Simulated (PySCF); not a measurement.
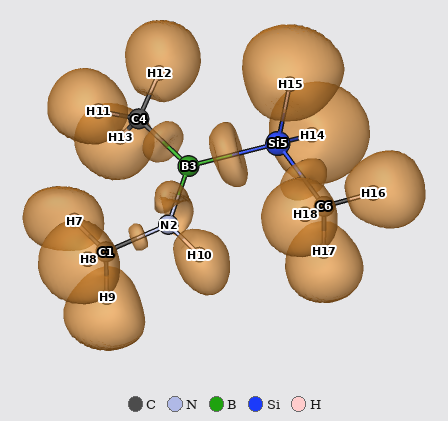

Figure 1: C3H12BNSi (SMILES CNB(C)[SiH2]C). Isosurface of the electron localisation function at 0.85 (orange), seen at a tilt. Only the valence region is drawn (cores and ρ < 0.01 e/Å³ removed).

Geometry: GFN2-xTB.

All numbers below come from PBE0/pcSseg-1, SCF density, gas phase, non-relativistic in PySCF.

The calculation's input:

```
{"job": {"kind": "nmr", "xc": "PBE0", "basis": "pcSseg-1"}, "charge": 0, "multiplicity": 1}
C     -2.353550    -0.832936    -0.419884
N     -0.922381    -0.620653    -0.435502
B     -0.203212     0.532900    -0.172737
C     -0.989198     1.864568     0.216905
Si     1.761024     0.492482    -0.298797
C      2.421439    -1.271422    -0.627766
H     -2.864134     0.111147    -0.252607
H     -2.634819    -1.529655     0.375788
H     -2.691178    -1.248712    -1.373138
H     -0.432477    -1.474319    -0.667670
H     -1.664767     1.710000     1.057893
H     -0.320158     2.677300     0.490778
H     -1.599817     2.223589    -0.611955
H      2.331618     1.327188    -1.379245
H      2.475009     0.957990     0.910606
H      3.505596    -1.289495    -0.668150
H      2.056768    -1.661369    -1.575032
H      2.115478    -1.962287     0.154097
```

Launched as:

```sh
OMP_NUM_THREADS=1 python probes_run.py task.json out
```

> Where are the electrons localised?

The surface consists of one region between bonded B–C atoms (shared pairs), one region between bonded B–N atoms (shared pairs), one region between bonded B–Si atoms (shared pairs), one region between bonded C–N atoms (shared pairs), one region between bonded C–Si atoms (shared pairs) and twelve regions around hydrogen nuclei.

Values along some short contacts:
B–N (1.38 Å): the ELF peaks at about 0.90 between the atoms: a polar covalent bond. C–N (1.45 Å): the ELF peaks at about 0.95 between the atoms: localised, covalent bonding.

Timing: the PBE0/pcSseg-1 NMR shielding run behind this (18 atoms in its input) needed 30 s (wall time) on one thread of Arm Neoverse V1, with a peak memory of 0.76 GiB. The host was shared with other jobs, which can slow a run.
